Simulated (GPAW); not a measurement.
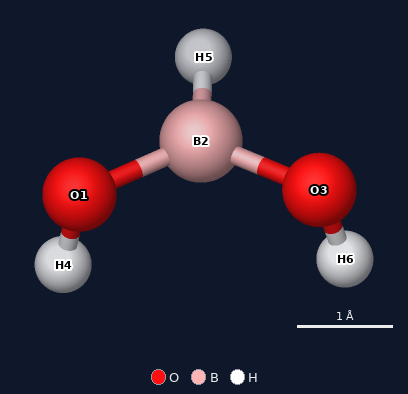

Fig. 1: The structure as given in the input (ball-and-stick view, seen at a tilt; atoms are numbered from 1 in the order of the input). Bond lengths as drawn: B–H 1.18 Å, B–O 1.46 Å and H–O 0.99 Å.

# Run report: BH3O2, geometry relaxation (part 1 of 4)

System: BH3O2.
Method: optPBE-vdW/real-space grid, scalar-relativistic datasets, in an applied electric field (GPAW 26.7.0).

The geometry comes from this level: UFF from SMILES. Figures and captions count atoms from 1; the log counts them from 0 in places.

## Input (gs_relax.py)
```python
from ase import Atoms
from ase.io import write
from ase.optimize import GPMin
from gpaw import GPAW
from gpaw.external import ConstantElectricField
from rdkit import Chem
from rdkit.Chem import AllChem

# Structure
rd = Chem.AddHs(Chem.MolFromSmiles('OBO'))
AllChem.EmbedMolecule(rd, randomSeed=307)
AllChem.UFFOptimizeMolecule(rd)
system = Atoms([a.GetSymbol() for a in rd.GetAtoms()], positions=rd.GetConformer().GetPositions())
write('start.xyz', system)
system.center(vacuum=3.0)

# DFT calculator
calculator = GPAW(mode='fd',
                  h=0.16,
                  xc={'name': 'optPBE-vdW', 'backend': 'libvdwxc'},
                  convergence={'energy': 1e-06, 'eigenstates': 1e-10},
                  maxiter=60,
                  symmetry='off',
                  external=ConstantElectricField(0.1, [1, 0, 0]),
                  txt='-')
system.calc = calculator

opt = GPMin(system, trajectory='gs.traj')
converged = opt.run(fmax=0.05, steps=60)
print('Converged:', converged)
print(f'Final energy            {system.get_potential_energy():.5f} eV')
write('relaxed.xyz', system)
```

Launched with:
```bash
python3 -u gs_relax.py | tee gs_relax.out
```

## Log
```
___ ___ ___ _ _ _
 |   |   |_  | | | |
 | | | | | . | | | |
 |__ |  _|___|_____|  26.7.0
 |___|_|

units:  Angstrom and eV
cores:  1
OpenMP: False

Versions:
  Python: 3.12.14
  ASE:    3.29.0
  Numpy:  2.5.5
  Scipy:  1.18.1
  Libxc:  7.0.0

        _gpaw.cpython-312-aarch64-linux-gnu.so

Input parameters:
  convergence: {eigenstates: 1e-10,
                energy: 1e-06}
  external: {direction: [np.float64(1.0), np.float64(0.0), np.float64(0.0)],
             name: ConstantElectricField,
             strength: 0.1}
  h: 0.16
  maxiter: 60
  mode: fd
  symmetry: off
  xc: {backend: libvdwxc,
       name: optPBE-vdW}

System changes: positions, numbers, cell, pbc, initial_charges, initial_magmoms

Initialize ...

species:
  O:
    name:    Oxygen
    Z:       8.0
    valence: 6
    core:    2
    charge:  0.0  # [|e|]
    file:    O.PBE.gz
    compensation charges:
      type: gauss
      rc: 0.21  # [Å]
      lmax: 2
    cutoffs:
      filter: 1.17  # [Å]
      core: 0.83  # [Å]
    projectors
    | kind |    occ | energy [eV] | rcut [Å] |
    |------|--------|-------------|----------|
    |   2s |  2.000 |     -23.961 |    0.688 |
    |   2p |  4.000 |      -9.029 |    0.598 |
    |    s |        |       3.251 |    0.688 |
    |    p |        |      18.182 |    0.598 |
    |    d |        |       0.000 |    0.619 |

    Using partial waves for O as LCAO basis

  B:
    name:    Boron
    Z:       5.0
    valence: 3
    core:    2
    charge:  0.0  # [|e|]
    file:    B.PBE.gz
    compensation charges:
      type: gauss
      rc: 0.20  # [Å]
      lmax: 2
    cutoffs:
      filter: 1.14  # [Å]
      core: 1.38  # [Å]
    projectors
    | kind |    occ | energy [eV] | rcut [Å] |
    |------|--------|-------------|----------|
    |   2s |  2.000 |      -9.443 |    0.635 |
    |   2p |  1.000 |      -3.606 |    0.635 |
    |    s |        |      17.768 |    0.635 |
    |    p |        |      23.605 |    0.635 |
    |    d |        |       0.000 |    0.635 |

    Using partial waves for B as LCAO basis

  H:
    name:    Hydrogen
    Z:       1.0
    valence: 1
    core:    0
    charge:  0.0  # [|e|]
    file:    H.PBE.gz
    compensation charges:
      type: gauss
      rc: 0.15  # [Å]
      lmax: 2
    cutoffs:
      filter: 0.85  # [Å]
      core: 0.53  # [Å]
    projectors
    | kind |    occ | energy [eV] | rcut [Å] |
    |------|--------|-------------|----------|
    |   1s |  1.000 |      -6.494 |    0.476 |
    |    s |        |      20.717 |    0.476 |
    |    p |        |       0.000 |    0.476 |

    Using partial waves for H as LCAO basis

Reference energy: -4788.664656  # eV

Spin-paired calculation

Convergence criteria:
 Maximum [total energy] change in last 3 cyles: 1e-06 eV / valence electron
 Maximum integral of absolute [dens]ity change: 0.0001 electrons / valence electron
 Maximum integral of absolute [eigenst]ate change: 1e-10 eV^2 / valence electron
 Maximum number of scf [iter]ations: 60
 (Square brackets indicate name in SCF output, whereas a 'c' in
 the SCF output indicates the quantity has converged.)

Symmetries present (total): 1

  ( 1  0  0)
  ( 0  1  0)
  ( 0  0  1)

1 k-point (Gamma)
1 k-point in the irreducible part of the Brillouin zone
       k-points in crystal coordinates                weights
   0:     0.00000000    0.00000000    0.00000000          1/1

Wave functions: Uniform real-space grid
  Kinetic energy operator: 6*3+1=19 point O(h^6) finite-difference Laplacian
  ScaLapack parameters: grid=1x1, blocksize=None
  Wavefunction extrapolation:
    Improved wavefunction reuse through dual PAW basis

Occupation numbers: # Zero width

Eigensolver
   Davidson(niter=2)

Densities:
  Coarse grid: 56*52*44 grid
  Fine grid: 112*104*88 grid
  Total Charge: 0.000000

Density mixing:
  Method: separate
  Backend: msr1
  Linear mixing parameter: 0.05
  old densities: 10
  Width of damping distribution: 1.1
  Damping of long wavelength oscillations: 1  # (no daming)

Hamiltonian:
  XC and Coulomb potentials evaluated on a 112*104*88 grid
  Using the vdW-optPBE Exchange-Correlation functional
  External potential:
    Constant electric field: (0.100, 0.000, 0.000) V/Ang
  Interpolation: tri-quintic (5. degree polynomial)
  Poisson solver: FastPoissonSolver using
    Stencil: 6*3+1=19 point O(h^6) finite-difference Laplacian
    FFT axes: []
    FST axes: [np.int64(2), np.int64(1), np.int64(0)]

XC parameters: vdW-optPBE with libvdwxc
  Mode: serial
  Semilocal: GGA_X_OPTPBE_VDW+LDA_C_PW with 2 nearest neighbor stencil
  Corresponding non-local functional: vdW-DF
  Local blocksize: 112 x 104 x 88
  PAW datasets: PBE

Memory estimate:
  Process memory now: 260.76 MiB
  Calculator: 97.60 MiB
    Density: 48.36 MiB
      Arrays: 24.61 MiB
      Localized functions: 5.35 MiB
      Mixer: 18.40 MiB
    Hamiltonian: 16.49 MiB
      Arrays: 16.10 MiB
      XC: 0.00 MiB
      Poisson: 0.00 MiB
      vbar: 0.39 MiB
    Wavefunctions: 32.75 MiB
      Arrays psit_nG: 13.80 MiB
      Eigensolver: 18.42 MiB
      Projections: 0.01 MiB
      Projectors: 0.52 MiB

Total number of cores used: 1

Number of atoms: 6
Number of atomic orbitals: 15
Number of bands in calculation: 15
Number of valence electrons: 18
Bands to converge: occupied

... initialized

Initializing position-dependent things.

Density initialized from atomic densities
Creating initial wave functions:
  15 bands from LCAO basis set

      .---------------------.
     /|                     |
    / |                     |
   /  |                     |
  /   |                     |
 *    |                     |
 |    |    O                |
 |    |       B  O          |
 |    |   H       H         |
 |    .---------------------.
 |   /                     /
 |  /                     /
 | /                     /
 |/                     /
 *---------------------*

Atomic positions and initial magnetic moments

Positions:
   0 O      3.210812    3.708665    4.303409    ( 0.0000,  0.0000,  0.0000)
   1 B      4.283585    4.481096    3.683303    ( 0.0000,  0.0000,  0.0000)
   2 O      5.677654    4.117873    3.921346    ( 0.0000,  0.0000,  0.0000)
   3 H      3.000000    3.000000    3.644377    ( 0.0000,  0.0000,  0.0000)
   4 H      4.023770    5.409365    3.000000    ( 0.0000,  0.0000,  0.0000)
   5 H      5.897268    3.480604    3.195654    ( 0.0000,  0.0000,  0.0000)

Unit cell:
           periodic     x           y           z      points  spacing
  1. axis:    no     8.897268    0.000000    0.000000    56     0.1589
  2. axis:    no     0.000000    8.409365    0.000000    52     0.1617
  3. axis:    no     0.000000    0.000000    7.303409    44     0.1660

  Lengths:   8.897268   8.409365   7.303409
  Angles:   90.000000  90.000000  90.000000

Effective grid spacing dv^(1/3) = 0.1622

iter:   1 00:00:03   -46.988340
iter:   2 00:00:04   -46.253973   +0.26  -0.70
iter:   3 00:00:06   -43.412839   +0.64  -0.74
iter:   4 00:00:08   -43.339928   -0.23  -1.22
iter:   5 00:00:09   -43.335809   -0.42  -1.43
iter:   6 00:00:11   -43.329712   -0.88  -2.09
iter:   7 00:00:12   -43.328141   -1.83  -2.32
iter:   8 00:00:14   -43.327926   -2.27  -2.74
iter:   9 00:00:16   -43.327970   -2.82  -3.03
iter:  10 00:00:18   -43.327932   -3.44  -3.29
iter:  11 00:00:19   -43.327937   -3.73  -3.82
iter:  12 00:00:21   -43.327938c  -4.40  -4.09c
iter:  13 00:00:23   -43.327939c  -4.76  -4.25c
iter:  14 00:00:24   -43.327939c  -5.02  -4.48c
iter:  15 00:00:26   -43.327939c  -5.58  -4.90c
iter:  16 00:00:28   -43.327940c  -5.90  -4.79c
iter:  17 00:00:29   -43.327940c  -6.36  -5.48c
iter:  18 00:00:31   -43.327940c  -6.73  -5.55c
iter:  19 00:00:33   -43.327940c  -7.06  -6.01c
iter:  20 00:00:34   -43.327940c  -7.53  -6.02c
iter:  21 00:00:36   -43.327940c  -7.91  -6.23c
iter:  22 00:00:38   -43.327940c  -8.06  -6.15c
iter:  23 00:00:39   -43.327940c  -8.71  -6.24c
iter:  24 00:00:41   -43.327940c  -9.03  -6.37c
iter:  25 00:00:43   -43.327940c  -9.34  -7.14c
iter:  26 00:00:45   -43.327940c  -9.66  -7.26c
iter:  27 00:00:46   -43.327940c -10.21c -7.62c

Converged after 27 iterations.

Dipole moment: (-0.000846, -0.270694, -0.515138) |e|*Ang

Energy contributions relative to reference atoms: (reference = -4788.664656)

Kinetic:        +31.673504
Potential:      -36.519116
External:        +0.000085
XC:             -39.246893
Entropy (-ST):   +0.000000
Local:           +0.764481
SIC:             +0.000000
--------------------------
Free energy:    -43.327940
Extrapolated:   -43.327940

Non-local vdW-optPBE correlation energy: 4.224686
Semilocal GGA_X_OPTPBE_VDW+LDA_C_PW energy: -233.681734
(Not including atomic contributions)
 Band  Eigenvalues  Occupancy
    0    -25.47557    2.00000
    1    -24.84064    2.00000
    2    -13.79564    2.00000
    3    -12.41635    2.00000
    4    -11.24588    2.00000
    5    -10.10741    2.00000
    6     -9.31815    2.00000
    7     -7.32779    2.00000
    8     -7.20288    2.00000
    9     -2.04804    0.00000
   10     -1.12119    0.00000
   11      0.06690    0.00000
   12      1.31865    0.00000
   13      2.04167    0.00000
   14      2.17397    0.00000

Fermi level: -4.62546

Gap: 5.155 eV
Transition (v -> c):
  (s=0, k=0, n=8, [0.00, 0.00, 0.00]) -> (s=0, k=0, n=9, [0.00, 0.00, 0.00])
No difference between direct/indirect transitions

Forces in eV/Ang:
  0 O     1.50824    0.49512   -1.71816
  1 B     0.69978   -1.64945    1.53206
  2 O    -2.25201   -0.05755   -1.14301
  3 H    -0.12586    0.33846    0.75663
  4 H    -0.09612    0.41345   -0.11292
  5 H     0.29730    0.40352    0.68152

       Step     Time          Energy          fmax
GPMin:    0 00:00:46      -43.327940        2.526132
System changes: positions

Initializing position-dependent things.

Density initialized from wave functions
      .---------------------.
     /|                     |
    / |                     |
   /  |                     |
  /   |                     |
 *    |                     |
 |    |                     |
 |    |     O B  O          |
 |    |   H       H         |
 |    .---------------------.
 |   /                     /
 |  /                     /
 | /                     /
 |/                     /
 *---------------------*

Atomic positions and initial magnetic moments

Positions:
   0 O      3.349136    3.754073    4.145833    ( 0.0000,  0.0000,  0.0000)
   1 B      4.347763    4.329822    3.823812    ( 0.0000,  0.0000,  0.0000)
   2 O      5.471117    4.112595    3.816518    ( 0.0000,  0.0000,  0.0000)
   3 H      2.988457    3.031041    3.713769    ( 0.0000,  0.0000,  0.0000)
   4 H      4.014955    5.447284    2.989644    ( 0.0000,  0.0000,  0.0000)
   5 H      5.924534    3.517612    3.258158    ( 0.0000,  0.0000,  0.0000)

Unit cell:
           periodic     x           y           z      points  spacing
  1. axis:    no     8.897268    0.000000    0.000000    56     0.1589
  2. axis:    no     0.000000    8.409365    0.000000    52     0.1617
  3. axis:    no     0.000000    0.000000    7.303409    44     0.1660

  Lengths:   8.897268   8.409365   7.303409
  Angles:   90.000000  90.000000  90.000000

Effective grid spacing dv^(1/3) = 0.1622

iter:   1 00:00:48   -41.381649   +1.04
iter:   2 00:00:50   -41.349078   +0.18  -1.14
iter:   3 00:00:51   -40.649625   +0.62  -1.15
iter:   4 00:00:53   -40.536413   -0.46  -1.53
iter:   5 00:00:55   -40.544188   -0.57  -1.83
iter:   6 00:00:56   -40.536880   -1.57  -2.20
iter:   7 00:00:58   -40.537266   -1.84  -2.84
iter:   8 00:01:00   -40.537058   -2.72  -2.88
iter:   9 00:01:01   -40.537081   -3.17  -3.42
iter:  10 00:01:03   -40.537086   -3.56  -3.68
iter:  11 00:01:05   -40.537089c  -4.05  -4.03c
iter:  12 00:01:06   -40.537090c  -4.45  -4.34c
iter:  13 00:01:08   -40.537090c  -4.88  -4.90c
iter:  14 00:01:10   -40.537090c  -5.27  -5.15c
iter:  15 00:01:12   -40.537090c  -5.62  -5.36c
iter:  16 00:01:13   -40.537091c  -5.95  -5.46c
iter:  17 00:01:15   -40.537091c  -6.23  -5.38c
iter:  18 00:01:17   -40.537091c  -6.73  -5.56c
iter:  19 00:01:18   -40.537091c  -6.87  -5.49c
iter:  20 00:01:20   -40.537091c  -7.15  -5.39c
iter:  21 00:01:22   -40.537091c  -7.25  -5.31c
iter:  22 00:01:23   -40.537091c  -7.90  -5.55c
iter:  23 00:01:25   -40.537091c  -8.24  -5.42c
iter:  24 00:01:27   -40.537091c  -8.48  -6.14c
iter:  25 00:01:28   -40.537091c  -8.95  -6.32c
iter:  26 00:01:30   -40.537091c  -9.46  -6.24c
iter:  27 00:01:32   -40.537091c  -9.69  -6.13c
iter:  28 00:01:33   -40.537091c -10.12c -6.09c

Converged after 28 iterations.

Dipole moment: (0.201110, -0.718067, -0.167451) |e|*Ang

Energy contributions relative to reference atoms: (reference = -4788.664656)

Kinetic:        +75.688066
Potential:      -69.345150
External:        -0.020111
XC:             -47.590389
Entropy (-ST):   +0.000000
Local:           +0.730493
SIC:             +0.000000
--------------------------
Free energy:    -40.537091
Extrapolated:   -40.537091

Non-local vdW-optPBE correlation energy: 4.145820
Semilocal GGA_X_OPTPBE_VDW+LDA_C_PW energy: -238.639637
(Not including atomic contributions)
 Band  Eigenvalues  Occupancy
    0    -27.59567    2.00000
    1    -26.81654    2.00000
    2    -16.11164    2.00000
    3    -15.48205    2.00000
    4    -11.45778    2.00000
    5    -11.30003    2.00000
    6     -9.57214    2.00000
    7     -8.22566    2.00000
    8     -5.64756    2.00000
    9     -1.05729    0.00000
   10      0.07426    0.00000
   11      0.20744    0.00000
   12      1.54053    0.00000
   13      1.82588    0.00000
   14      2.33784    0.00000

Fermi level: -3.35242

Gap: 4.590 eV
Transition (v -> c):
  (s=0, k=0, n=8, [0.00, 0.00, 0.00]) -> (s=0, k=0, n=9, [0.00, 0.00, 0.00])
No difference between direct/indirect transitions

Forces in eV/Ang:
  0 O    -8.45566   -3.81364    4.73664
  1 B    -7.98010   11.02253   -5.49416
  2 O    16.09458   -2.75790    1.02534
  3 H    -1.28437   -2.52606   -0.97206
  4 H     0.33686   -0.68661    1.34882
  5 H     1.35791   -1.22546   -0.63344

System changes: positions

Initializing position-dependent things.

Density initialized from wave functions
      .---------------------.
     /|                     |
    / |                     |
   /  |                     |
  /   |                     |
 *    |                     |
 |    |                     |
 |    |    O  B  O          |
 |    |   H       H         |
 |    .---------------------.
 |   /                     /
 |  /                     /
 | /                     /
 |/                     /
 *---------------------*

Atomic positions and initial magnetic moments

Positions:
   0 O      3.268080    3.704626    4.130432    ( 0.0000,  0.0000,  0.0000)
   1 B      4.220879    4.457532    3.809586    ( 0.0000,  0.0000,  0.0000)
   2 O      5.668486    4.047898    3.759493    ( 0.0000,  0.0000,  0.0000)
   3 H      2.951429    2.999020    3.745062    ( 0.0000,  0.0000,  0.0000)
   4 H      4.015675    5.460963    3.011464    ( 0.0000,  0.0000,  0.0000)
   5 H      5.975118    3.518741    3.291672    ( 0.0000,  0.0000,  0.0000)

Unit cell:
           periodic     x           y           z      points  spacing
  1. axis:    no     8.897268    0.000000    0.000000    56     0.1589
  2. axis:    no     0.000000    8.409365    0.000000    52     0.1617
  3. axis:    no     0.000000    0.000000    7.303409    44     0.1660

  Lengths:   8.897268   8.409365   7.303409
  Angles:   90.000000  90.000000  90.000000

Effective grid spacing dv^(1/3) = 0.1622
```

Timing: the GPAW run behind this (6 atoms in its input) took 20 min of wall time on one thread of Arm Neoverse V1. The host was shared, so the time is rough.
